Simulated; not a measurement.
Run report: C3H6OSi, geometry relaxation

The run: geometry relaxation of C3H6OSi. Method and program: RKS BHLYP/6-31G.

It belongs to a series of runs on one base structure; here: end point A relaxed.

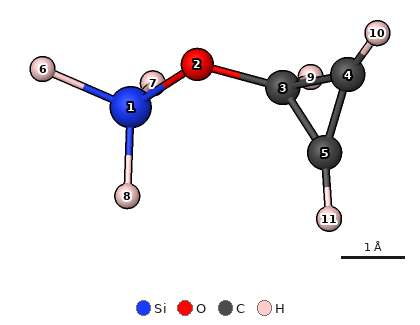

*The input geometry (ball-and-stick view, seen at a tilt; atoms are numbered from 1 in the order of the input).*

### The input
```yaml
crystal:
  periodic: [false, false, false]
  atoms:
    - { symbol: Si, position_ang: [-1.8635, 0.2983, 0.014] }
    - { symbol: O, position_ang: [-0.345, 0.8794, 0.1094] }
    - { symbol: C, position_ang: [0.6752, 0.0093, -0.3693] }
    - { symbol: C, position_ang: [2.1488, 0.2267, 0.0447] }
    - { symbol: C, position_ang: [1.4766, -0.8413, 0.5053] }
    - { symbol: H, position_ang: [-2.8424, 1.4201, 0.4597] }
    - { symbol: H, position_ang: [-2.189, -0.0001, -1.4058] }
    - { symbol: H, position_ang: [-2.0484, -0.8521, 0.8344] }
    - { symbol: H, position_ang: [0.631, -0.3321, -1.3383] }
    - { symbol: H, position_ang: [2.937, 0.835, 0.0103] }
    - { symbol: H, position_ang: [1.485, -1.7001, 1.1561] }
basis:
  gaussian: { orbitals: "6-31G" }
hamiltonian:
  xc: bhlyp
relax:
  f_tol: 0.015
  max_steps: 40
```

Launched with:
```bash
dft run input.yaml --threads 1 --pin off --max-ram 2048MiB --backend cpu --events-out ev --progress --plain --runs-dir out
```

### Log
```
Error: YAML parse error: error: line 18 column 7: hamiltonian.xc: unknown variant `bhlyp`, expected one of `lda`, `lda-pw`, `pw92`, `pbe`, `pbesol`, `rpbe`, `revpbe`, `blyp`, `pbe0`, `revpbe0`, `b3lyp`, `b3lyp5`, `hse06`, `wpbeh`, `hiss`, `lc_wpbe`, `cam_b3lyp`, `hf`, `r2scan`, `r2scanh`, `r2scan0`, `r2scan50`
  --> <input>:18:7
   |
16 |   gaussian: { orbitals: "6-31G" }
17 | hamiltonian:
18 |   xc: bhlyp
   |       ^ hamiltonian.xc: unknown variant `bhlyp`, expected one of `lda`, `lda-pw`, `pw92`, `pbe`, `pbesol`, `rpbe`, `revpbe`, `blyp`, `pbe0`, `revpbe0`, `b3lyp`, `b3lyp5`, `hse06`, `wpbeh`, `hiss`, `lc_wpbe`, `cam_b3lyp`, `hf`, `r2scan`, `r2scanh`, `r2scan0`, `r2scan50`
19 | relax:
20 |   f_tol: 0.015
   |
```

### Outcome

| quantity | value |
| --- | --- |
| outcome | refused by the program |
| hardware | 1 thread of Arm Neoverse V1, 24 GiB of memory available, shared host |

The program refused the input: “YAML parse error: error: line 18 column 7: hamiltonian.xc: unknown variant `bhlyp`, expected one of `lda`, `lda-pw`, `pw92`, `pbe`, `pbesol`, `rpbe`, `revpbe`, `blyp`, `pbe0`, `revpbe0`, `b3lyp`, `b3lyp5`, `hse06`, `wpbeh`, `hiss`, `lc_wpbe`, `cam_b3lyp`, `hf`, `r2scan`, `r2scanh`, `r2scan0`, `r2scan50` --> …”

Timing: the BHLYP/6-31G relaxation behind this (11 atoms in its input) lasted 0.01 s of wall time on one thread of Arm Neoverse V1. The machine was shared, so the time is rough. The program was a development build.
